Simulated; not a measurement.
# Work function of Cu(100)

A slab of Cu(100) between vacuum on both sides (PBE, 16 × 16 k-points in the plane). The curve is the electrostatic potential energy of an electron, averaged over planes parallel to the surface; zero is the Fermi level.

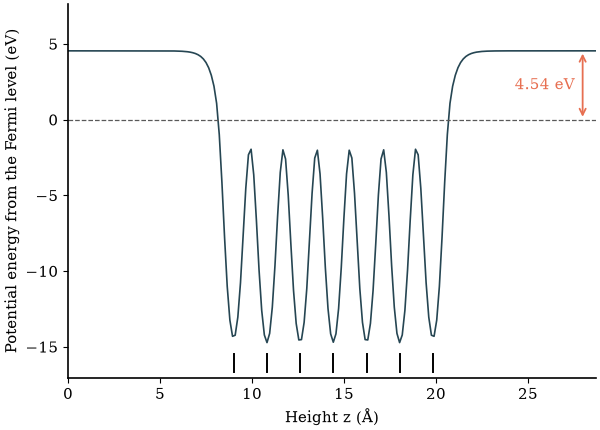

Away from the slab the potential is flat, and its height above the Fermi level is the work function: 4.54 eV on both faces. The ticks at the foot mark the seven atomic layers, 10.8 Å from the first to the last. Near the atoms the curve depends on how their cores are smoothed; only its flat parts count here. With so few layers the work function can still change by about a tenth of an eV as the slab grows.

Unless a measurement is named, the values are calculated.

Cost of the run (SCF, PBE, Cu, 7 atoms, k-mesh 16×16×1, cutoff 420 eV): 67 s of wall time on 4 threads of Arm Neoverse N1, shared host.
